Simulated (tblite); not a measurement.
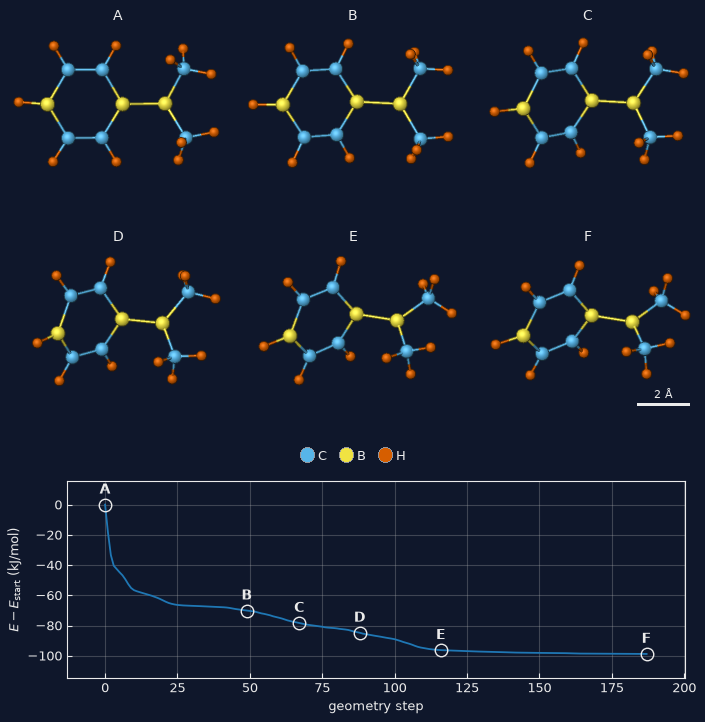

Frames of a relaxation of C₆H₁₁B₃, marked on the history of the run. Style: ball-and-stick. Shown face on.

These are results of GFN2-xTB geometry optimisation, gas phase (tblite 0.8.0), not measurements. 

**Describe the path.**

After 187 geometry steps the energy has fallen by 98.8 kJ/mol. The largest move after the best rigid fit is that of an H atom, 2.07 Å. By element the largest moves are H 2.07 Å, C 1.25 Å, B 0.51 Å. Near-neighbour distances that change, for instance: C–H 1.126 → 1.088 Å, B–B 1.681 → 1.646 Å, C–C 1.316 → 1.351 Å, B–C 1.578 → 1.545 Å. Among the angles between lasting bonds that change: C–B–B 116.2° → 123.4°, B–C–H 107.2° → 114.0°, B–C–H 107.0° → 113.5°. From step 0 to 49: an H atom moves most (0.53 Å), energy −70.1 kJ/mol. From step 49 to 67: an H atom moves most (0.94 Å), energy −8.22 kJ/mol. From step 67 to 88: an H atom moves most (0.82 Å), energy −6.49 kJ/mol. From step 88 to 116: an H atom moves most (0.73 Å), energy −11.5 kJ/mol. From step 116 to 187: an H atom moves most (0.42 Å), energy −2.52 kJ/mol.

```csv
step,"E − E(0), kJ/mol"
0,0.00
1,-18.50
2,-33.42
3,-40.43
4,-42.64
5,-44.75
6,-46.74
7,-49.45
8,-52.60
9,-55.17
10,-56.62
19,-62.44
29,-66.91
38,-67.66
47,-69.61
57,-73.25
66,-77.89
75,-80.81
85,-83.48
94,-87.03
103,-90.92
112,-95.58
122,-96.79
131,-97.35
140,-97.81
150,-98.11
159,-98.30
168,-98.61
178,-98.73
187,-98.81
```

The GFN2-xTB geometry optimisation behind this (20 atoms in its input) took 2.4 s (wall time) on one thread of Arm Neoverse N1, with a peak memory of 0.18 GiB. The host was shared with other jobs, which can slow a run.
